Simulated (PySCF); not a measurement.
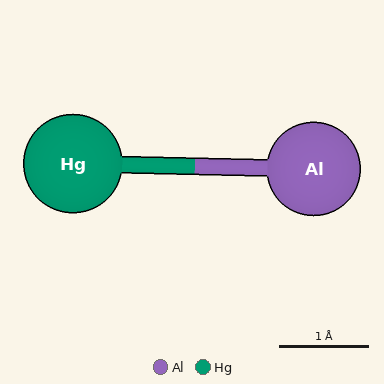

A diatomic species, drawn at its M06/def2-SVPD (UKS) bond length. The species has charge −1 and is a spin triplet. Singly occupied orbitals: π↑↑. Program: PySCF 2.14.0; Al def2-SVPD, Hg def2-SVPD with ECP60; scalar-relativistic core potentials.

Give the equilibrium distance, the harmonic wavenumber and the dissociation energy to ground-configuration atoms with HF/def2-SVPD (UHF); M06/def2-SVPD (UKS); MP2/def2-SVPD (UHF); PBE/def2-SVPD (UKS); r2SCAN/def2-SVPD (UKS).

The species is AlHg⁻.

| level | r_e (Å) | ω_e (cm⁻¹) | D_e (eV) |
| --- | --- | --- | --- |
| HF/def2-SVPD (UHF) | 3.082 | 84 | 0.24 |
| M06/def2-SVPD (UKS) | 2.723 | 176 | 1.06 |
| MP2/def2-SVPD (UHF) | 2.664 | 203 | 0.76 |
| PBE/def2-SVPD (UKS) | 2.671 | 186 | 0.94 |
| r2SCAN/def2-SVPD (UKS) | 2.620 | 199 | 0.93 |
